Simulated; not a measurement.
# Magnetoresistance across the layers: Cu(100) / 2 Ni(100) / 1 Cu(100) / 2 Ni(100) / Cu(100), part 3 of 3

Wanted: ballistic GMR of Cu(100) / 2 Ni(100) / 1 Cu(100) / 2 Ni(100) / Cu(100) and its neighbours in thickness.

unnamed code; plane-wave DFT, PBE, PAW files, collinear spin; ballistic transport by layer matching (Landauer), zero bias; PAW set soft_1.

So far, lead conductance per cell (G₀): step 2 (parallel, 1-layer spacer) 0.913; step 3 (other starting moments, alignment antiparallel) 0.912; step 6 (Cu(100) / 2 Ni(100) / 2 Cu(100) / 2 Ni(100) / Cu(100), spacer …) 0.913; step 7 (Cu(100) / 2 Ni(100) / 2 Cu(100) / 2 Ni(100) / Cu(100), spacer …) 0.913. Also absolute magnetization (μB): step 2 2.14; step 3 2.17; step 6 1.99; step 7 1.92.

## (10) Parallel, 3-layer spacer, spacer layers 3

The spacer grows to 3 layers, parallel moments first.

This step: plane-wave DFT, PBE, PAW files, collinear spin; ballistic transport by layer matching (Landauer), zero bias; PAW set soft_1.

System of this step: Cu(100) / 2 Ni(100) / 3 Cu(100) / 2 Ni(100) / Cu(100). The cell holds 18 atoms: 14 Cu and 4 Ni. Cell: a = 2.556 Å, b = 2.556 Å, c = 32.002 Å, α = 90.0°, β = 90.0°, γ = 90.0°. It derives from Cu and Ni. Regions: lead, 11 atoms (11 Cu); films, 7 atoms (4 Ni and 3 Cu). The structure is stacked along c, and the current runs across the ab planes.

Contents of input.yaml:

```yaml
crystal:
  lattice:
    - [2.5561627297, 0.0, 0.0]
    - [0.0, 2.5561627297, 0.0]
    - [0.0, 0.0, 32.0024972907]
  atoms:
    - { symbol: Cu, position: [0.0, 0.0, 0.0282396712] }
    - { symbol: Cu, position: [0.5, 0.5, 0.0847190135] }
    - { symbol: Cu, position: [0.0, 0.0, 0.1411983558] }
    - { symbol: Cu, position: [0.5, 0.5, 0.1976776982] }
    - { symbol: Cu, position: [0.0, 0.0, 0.2541570405] }
    - { symbol: Ni, position: [0.5, 0.5, 0.3085578626], spin: 1.0 }
    - { symbol: Ni, position: [0.0, 0.0, 0.3608801644], spin: 1.0 }
    - { symbol: Cu, position: [0.5, 0.5, 0.4152809865] }
    - { symbol: Cu, position: [0.0, 0.0, 0.4717603288] }
    - { symbol: Cu, position: [0.5, 0.5, 0.5282396712] }
    - { symbol: Ni, position: [0.0, 0.0, 0.5826404933], spin: 1.0 }
    - { symbol: Ni, position: [0.5, 0.5, 0.6349627951], spin: 1.0 }
    - { symbol: Cu, position: [0.0, 0.0, 0.6893636172] }
    - { symbol: Cu, position: [0.5, 0.5, 0.7458429595] }
    - { symbol: Cu, position: [0.0, 0.0, 0.8023223018] }
    - { symbol: Cu, position: [0.5, 0.5, 0.8588016442] }
    - { symbol: Cu, position: [0.0, 0.0, 0.9152809865] }
    - { symbol: Cu, position: [0.5, 0.5, 0.9717603288] }
magnetization:
  spin_polarized: true
kpoints:
  mp_grid: { grid: [16, 16, 1] }
hamiltonian:
  xc: pbe
  pseudopotentials: { kind: paw, paw: { folder: soft_1 } }
scf:
  occupations: { method: fermi_dirac, width: 0.05 }
output:
  transmission:
    leads: [[0, 1]]
    kmesh: [24, 24]
    e_range: [-0.27, 0.27]
    de: 0.036
  write_potential: true
  write_density: true
  volumetric_format: npy
```

Launch:

```
$ dft run input.yaml --threads 8 --pin off --max-ram 15360MiB --backend cpu --events-out ev --progress --plain --runs-dir out
```

Numbers of over 12 decimals in the logs are rounded to 6 here.

Log:

```text
[...]
Crystal: 18 atoms, lattice volume = 209.103 Å³
Basis set: ecut = 420 eV, 4103 PW (Γ)
Bands: 206, of which v1, the nominal top of the filled ones, is band 169 counted from 1 (168 counted from 0)
Symmetry: 16 space group operations
[...]
k-points: 45 of 256
[...]
Starting moments: Σ|m| = 4 μB on 4 of 18 sites
[...]
points     : 91, standing for a mesh of 24 x 24
[...]
filled         : 15.4 meV under the level at which it is neutral
    channels       : 9.114583e-1 up, 9.114583e-1 down
[...]
slowest decay  : 0.0857 /Å at (0.4583, 0.3750)
  junction   : crystal 0 to crystal 0, -0.70 to 29.50 Å
    transmission   : 7.615113e-1 up, 4.956958e-1 down
[...]
resistance     : 3.0693e-4 Ω µm² beyond half of each lead's own
[key lines of the parts left out:]
SCF converged after 26 iterations
Magnetization: 1.6424 μB (169.8212 up, 168.1788 down)
Free energy (F): -116111.348860 eV
Fermi energy:    16.590899 eV
```

Run time: 3.8 min. Hardware: 8 threads of Intel Xeon at 2.70GHz, shared host; peak memory 3.8 GiB; 24 min of CPU time.

This step gave:

* free energy: -116111.3489 eV
* energy at zero smearing: -116111.2943 eV
* Fermi energy: 16.59 eV
* magnetization: 1.642 μB
* absolute magnetization: 1.988 μB
* step of the lead's potential: 1.2 meV
* estimated errors of the lead's conductance: 0, 4.6, 0.2 % (band edges, k-mesh, distance from neutral)
* lead conductance per cell: 0.9122 G₀
* conductance of the junction: 7.41e14 S/m²
* junction conductance per cell: 0.6252 G₀
* estimated errors of the junction's conductance: 0.2, 0, 4.5, 0.8, 0.9 % (energy step, band edges, k-mesh, leads' steps, distance from neutral)
* area resistance that the stack adds (contact term taken off, spin by spin): 0.3069 fΩ m²

Per spin. Table of transmission, zone mean by energy, zero at the Fermi level:

| energy (eV) | T up | T down |
| --- | --- | --- |
| -0.270 | 0.682 | 0.404 |
| -0.234 | 0.709 | 0.408 |
| -0.198 | 0.711 | 0.423 |
| -0.162 | 0.715 | 0.519 |
| -0.126 | 0.716 | 0.538 |
| -0.090 | 0.743 | 0.527 |
| -0.054 | 0.739 | 0.505 |
| -0.018 | 0.753 | 0.463 |
| 0.018 | 0.762 | 0.496 |
| 0.054 | 0.780 | 0.539 |
| 0.090 | 0.765 | 0.587 |
| 0.126 | 0.776 | 0.632 |
| 0.162 | 0.788 | 0.651 |
| 0.198 | 0.791 | 0.663 |
| 0.234 | 0.782 | 0.685 |
| 0.270 | 0.799 | 0.690 |

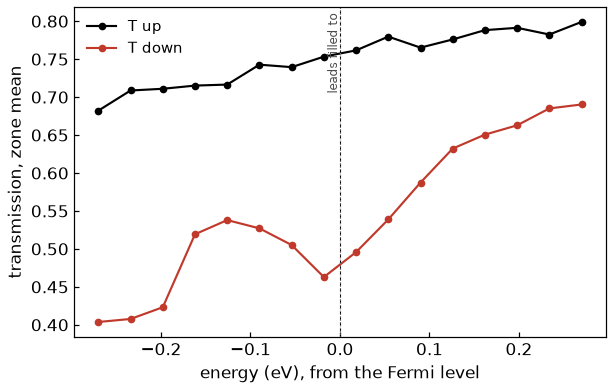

Transmission, zone mean, plotted against energy.

The conductance of the junction is 7.4e14 S/m², 15 % over the 6.4e14 S/m² of the last finished run.

## (11) Antiparallel, 3-layer spacer, spacer layers 3, alignment antiparallel

The second film's moments are reversed.

Edit input.yaml of step 10 so:

```diff
@@ -16,4 +16,4 @@
     - { symbol: Cu, position: [0.5, 0.5, 0.5282396712] }
-    - { symbol: Ni, position: [0.0, 0.0, 0.5826404933], spin: 1.0 }
-    - { symbol: Ni, position: [0.5, 0.5, 0.6349627951], spin: 1.0 }
+    - { symbol: Ni, position: [0.0, 0.0, 0.5826404933], spin: -1.0 }
+    - { symbol: Ni, position: [0.5, 0.5, 0.6349627951], spin: -1.0 }
     - { symbol: Cu, position: [0.0, 0.0, 0.6893636172] }
```

Log:

```text
[...]
Crystal: 18 atoms, lattice volume = 209.103 Å³
Basis set: ecut = 420 eV, 4103 PW (Γ)
Bands: 206, of which v1, the nominal top of the filled ones, is band 169 counted from 1 (168 counted from 0)
Symmetry: 8 space group operations
[...]
k-points: 45 of 256
[...]
Starting moments: Σ|m| = 4 μB on 4 of 18 sites
[...]
points     : 91, standing for a mesh of 24 x 24
[...]
filled         : 18.9 meV under the level at which it is neutral
    channels       : 9.114583e-1 up, 9.114583e-1 down
[...]
slowest decay  : 0.0878 /Å at (0.4583, 0.3750)
  junction   : crystal 0 to crystal 0, -0.70 to 29.50 Å
    transmission   : 5.582363e-1 up, 5.582531e-1 down
[...]
resistance     : 6.2628e-4 Ω µm² beyond half of each lead's own
[key lines of the parts left out:]
SCF converged after 28 iterations
Magnetization: -0.0000 μB (169.0000 up, 169.0000 down)
Free energy (F): -116111.349166 eV
Fermi energy:    16.589088 eV
```

Run time: 5.9 min. Hardware: 8 threads; peak memory 3.9 GiB; 40 min of CPU time.

Numbers from this step:

```yaml
free_energy: -116111.3492 eV
energy_at_zero_smearing: -116111.2944 eV
absolute_magnetization: 2.018 μB
lead_conductance_per_cell: 0.9119 G₀
conductance_of_the_junction: 6.45e14 S/m²
junction_conductance_per_cell: 0.5437 G₀
estimated_errors_of_the_junction_s_conductance: 0.3, 0, 5.5, 1.1, 1.6 % (energy step, band edges, k-mesh, leads' steps, distance from neutral)
area_resistance_that_the_stack_adds_contact_term_taken_off_spin_by_spin: 0.6263 fΩ m²
```

Per spin. Table of transmission, zone mean, T up = T down by energy, zero at the Fermi level:

```csv
energy (eV),"transmission, zone mean, T up = T down"
-0.270,0.479
-0.234,0.472
-0.198,0.474
-0.162,0.528
-0.126,0.562
-0.090,0.571
-0.054,0.555
-0.018,0.513
0.018,0.558
0.054,0.557
0.090,0.602
0.126,0.653
0.162,0.677
0.198,0.684
0.234,0.693
0.270,0.702
```

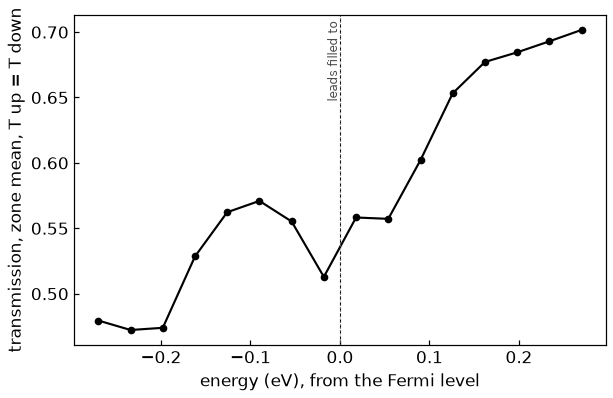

Transmission, zone mean, T up = T down against energy.

The conductance of the junction is 6.4e14 S/m², 13 % under the 7.4e14 S/m² of the last finished run.

## (12) The ladder

Times are for 8 threads of Intel Xeon at 2.70GHz, shared host. The series side by side:

| no. | spacer layers | alignment | conductance of the junction (S/m²) | magnetization (μB) | time | memory (GiB) |
| --- | --- | --- | --- | --- | --- | --- |
| 1 | 1 | parallel | 7.74e14 | 1.779 | 3.5 min | 3.1 |
| 2 | 1 | antiparallel | 6.45e14 | -6.45e-6 | 4.7 min | 3.1 |
| 3 | 2 | parallel | 7.43e14 | 1.648 | 3.5 min | 3.1 |
| 4 | 2 | antiparallel | 6.45e14 | -4.02e-5 | 4.9 min | 3.2 |
| 5 | 3 | parallel | 7.41e14 | 1.642 | 3.8 min | 3.8 |
| 6 | 3 | antiparallel | 6.45e14 | -9.05e-6 | 5.9 min | 3.9 |

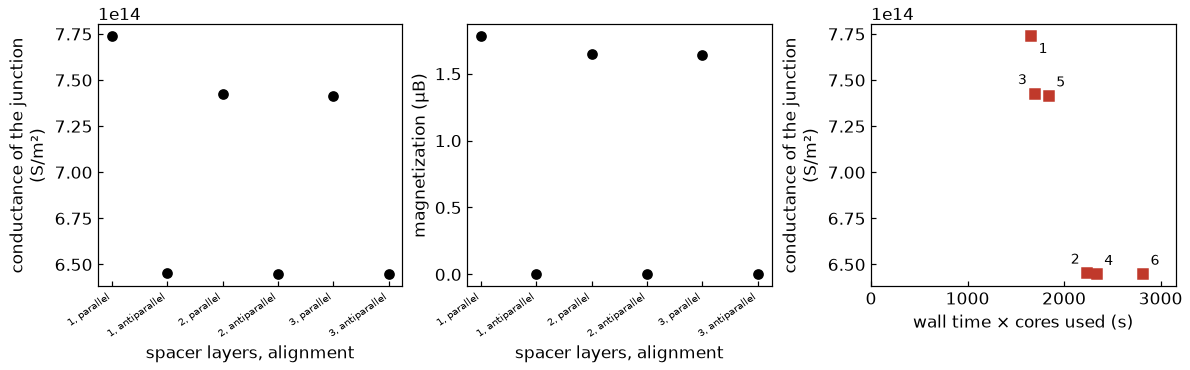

The series as plots; the last panel sets the first result against cost, with the runs numbered as in the table.

## (13) Magnetoresistance, 3-layer spacer

This step: plane-wave DFT, PBE, PAW files, collinear spin; ballistic transport by layer matching (Landauer), zero bias; (parallel - antiparallel) / antiparallel conductance; PAW set soft_1.

Numbers from this step:

| Item | Value |
| --- | --- |
| parallel | 7.41e14 |
| magnetoresistance | 15.00 % |

Parallel films pass 0.741 and antiparallel ones 0.645×10¹⁵ S/m², a magnetoresistance of 15 %: one spin passes both films easily only when they are parallel.

## (14) Coupling energy, 3-layer spacer

This step: plane-wave DFT, PBE, PAW files, collinear spin; ballistic transport by layer matching (Landauer), zero bias; (E parallel - E antiparallel) / 2A, printed in mJ/m^2; PAW set soft_1.

This step gave:

- E parallel less E antiparallel: 1.12e-4 eV
- coupling of the two films: 0.1374 mJ/m²

The antiparallel state lies lower, by 0.11 meV per cell, too little to trust at these settings.

## (15) Magnetoresistance against the spacer

This step: plane-wave DFT, PBE, PAW files, collinear spin; ballistic transport by layer matching (Landauer), zero bias; against the spacer's thickness; PAW set soft_1.

Magnetoresistance against spacer:

```
spacer (layers)  magnetoresistance (%)
          1.000                   19.9
          2.000                   15.2
          3.000                   15.0
```

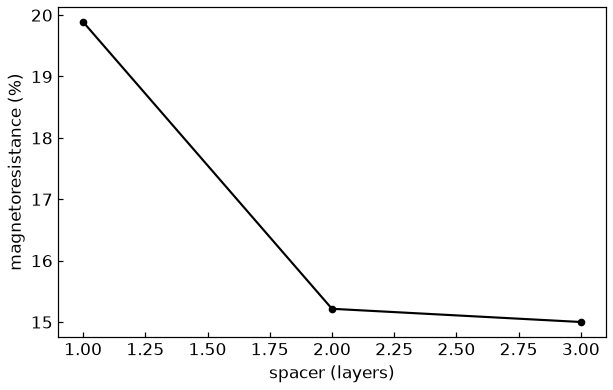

Magnetoresistance, plotted against spacer.

## (16) Coupling against the spacer

Table of coupling of the two films by spacer:

| spacer (layers) | coupling of the two films (mJ/m²) |
| --- | --- |
| 1.000 | -8.59 |
| 2.000 | -6.50 |
| 3.000 | 0.137 |

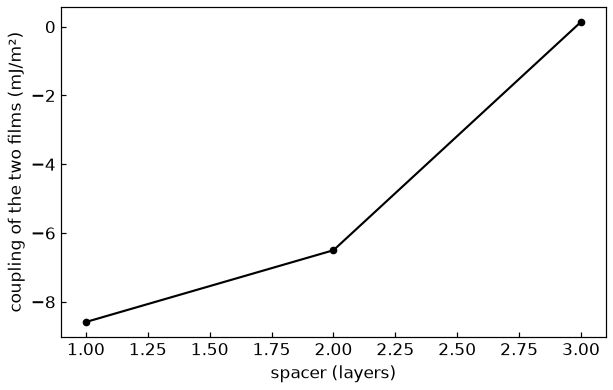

Coupling of the two films against spacer.

## (17) Summary of results

| Item | Value |
| --- | --- |
| magnetoresistance, 1 spacer layers | 19.9 % |
| magnetoresistance, 2 spacer layers | 15.2 % |
| magnetoresistance, 3 spacer layers | 15.0 % |
| E parallel less E antiparallel, 1 spacer layers | -7.00 meV |
| E parallel less E antiparallel, 2 spacer layers | -5.30 meV |
| E parallel less E antiparallel, 3 spacer layers | 0.112 meV |

**Reading.** The ballistic magnetoresistance lies between 15 and 20 % over these spacers. The energy difference changes sign 1 time along the series. Oscillations are known from such multilayers, but so few spacers, one k-point along the stack and the coupling across the lead don't show one. The cell repeats, so the films also couple across the lead, and with one k-point along the stack and this mesh differences under about 1 meV aren't converged. Interfaces are ideal and not relaxed. One magnetic start was tried for each arrangement, and the two spins conduct in parallel without mixing. Ni(100) is stretched by 2.6 % in plane to fit Cu(100), at its own atomic volume.

[Logs are printed without paths, hosts, clocks, repeated set-up lines and the standing remarks that a program may print on its own settings, such as how far it seeks lower states.]

[Hosts, paths, dates, database ids (printed as entryN), source tags and the programs' standing remarks are cut or masked in the printed files.]
